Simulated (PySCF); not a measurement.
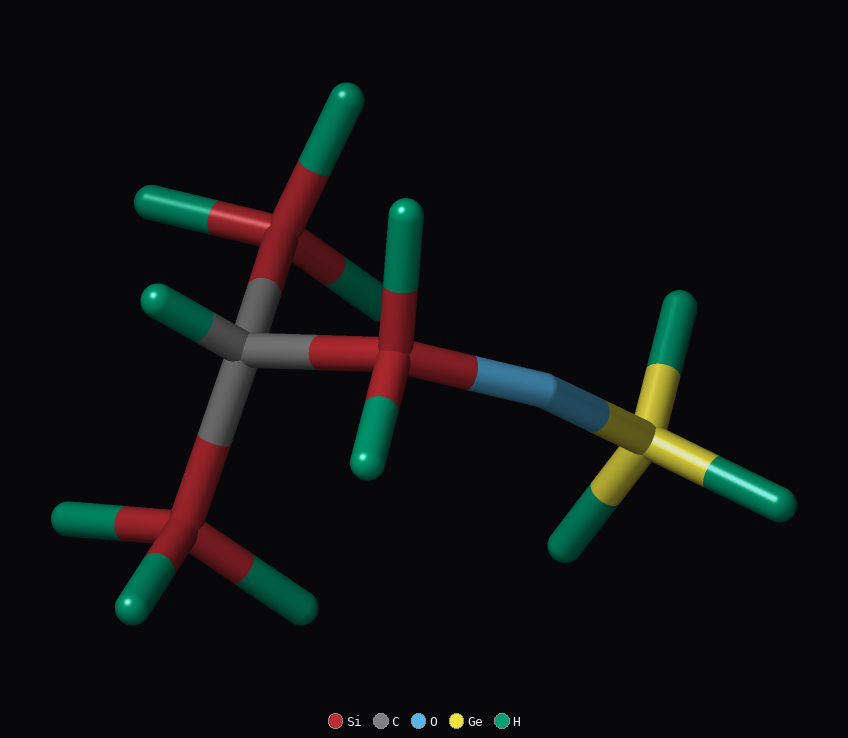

The computed structure is the end point of a PBE0-D3(BJ)/def2-SVP optimisation. No frequency run is at hand to confirm it as a minimum. Program: PySCF 2.14.0.

At this fixed geometry, give HOMO–LUMO gap (eV), HOMO energy (eV), dipole (D) at these levels: B3LYP/pcSseg-1; BHandHLYP/aug-pcX-1 (pcseg-1 on H) (def2-SVPD on Ge) (def2-SVPD on Si); PBE0/def2-SVPD; PBE0/def2-SVPD in acetonitrile (IEF-PCM); PBE0/pcSseg-1; PBE0/pcSseg-1 in acetonitrile (IEF-PCM); PBE0/pcSseg-1 in cyclohexane (IEF-PCM).

| level | HOMO–LUMO gap (eV) | HOMO energy (eV) | dipole (D) |
| --- | --- | --- | --- |
| B3LYP/pcSseg-1 | 7.78 | −8.06 | 0.59 |
| BHandHLYP/aug-pcX-1 (pcseg-1 on H) (def2-SVPD on Ge) (def2-SVPD on Si) | 9.93 | −9.47 | 0.60 |
| PBE0/def2-SVPD | 7.92 | −8.25 | 0.55 |
| PBE0/def2-SVPD in acetonitrile (IEF-PCM) | 7.96 | −8.16 | 0.73 |
| PBE0/pcSseg-1 | 8.17 | −8.28 | 0.59 |
| PBE0/pcSseg-1 in acetonitrile (IEF-PCM) | 8.21 | −8.20 | 0.78 |
| PBE0/pcSseg-1 in cyclohexane (IEF-PCM) | 8.19 | −8.23 | 0.66 |

Cost: 7 timed runs behind this (inputs of 18 atoms) needed 43 s to 13 min of wall time each (median 68 s), on one thread of Arm Neoverse N1. For example: B3LYP/pcSseg-1 NMR shielding, 63 s; TDDFT PBE0/def2-SVPD (2 runs), 98 s to 13 min each. This isn't a like-for-like benchmark. The hosts were shared with other jobs.
